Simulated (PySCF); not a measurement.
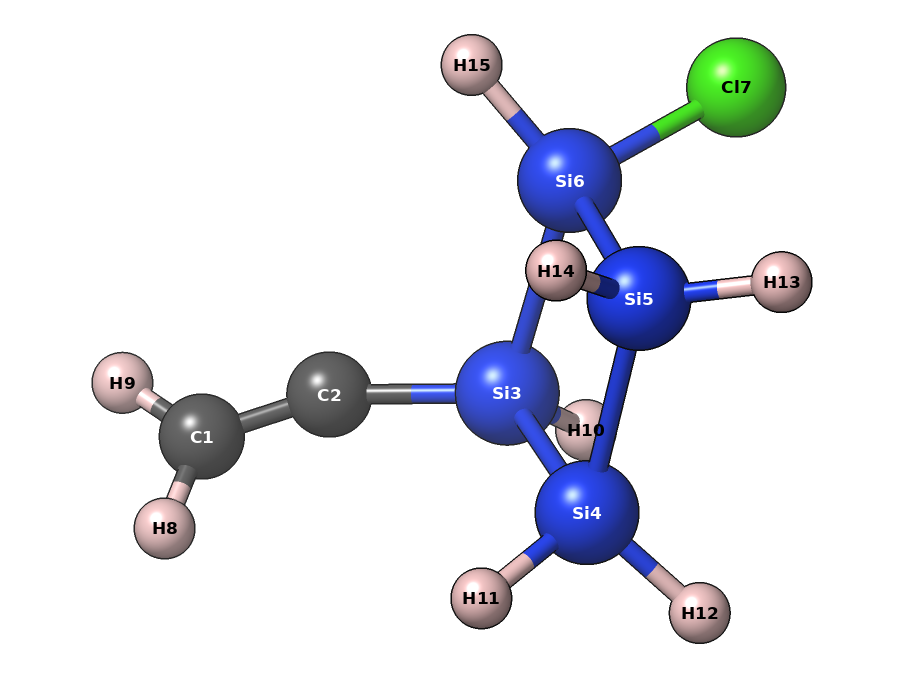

The species is neutral and a spin doublet. The geometry was computed by an optimisation with GFN2-xTB. No frequency run is at hand to confirm it as a minimum. Method: UKS B3LYP, pcH-1 on C Cl H Si, non-relativistic (PySCF 2.14.0). Fermi-contact and spin-dipolar terms alone, no spin-orbit part.

Question: Which nucleus has the largest dipolar (anisotropic) hyperfine coupling?

Answer: 13C at C2: principal values −73.8, −57.1, 130.9 MHz.

List the isotropic and dipolar parts for the nuclei with the largest dipolar parts, one of each equivalent set.

| atom | isotope | a_iso (MHz) | dipolar part (MHz) |
| --- | --- | --- | --- |
| C2 | 13C | 146.5 | −73.8, −57.1, 130.9 |
| Si4 | 29Si | −85.8 | −25.1, 12.1, 12.9 |
| C1 | 13C | −41.3 | −15.2, 3.5, 11.8 |
| Si3 | 29Si | 13.6 | −7.8, −1.7, 9.4 |
| H9 | 1H | 143.4 | −5.3, −3.9, 9.2 |
| H8 | 1H | 173.8 | −4.3, −2.1, 6.5 |
| H10 | 1H | 9.1 | −3.9, −2.5, 6.3 |
| Si6 | 29Si | −39.6 | −5.5, 2.5, 3.0 |

The geometry is semi-empirical. Around Si such bond lengths and angles can be off by a tenth of an ångström or more and by several degrees, and values that hang on the shape move with them.

Timing: the PySCF run behind this (15 atoms in its input) took 2.2 min of wall time on one thread of Arm Neoverse V2, with a peak memory of 1.2 GiB. The host was shared with other jobs, which can slow a run.
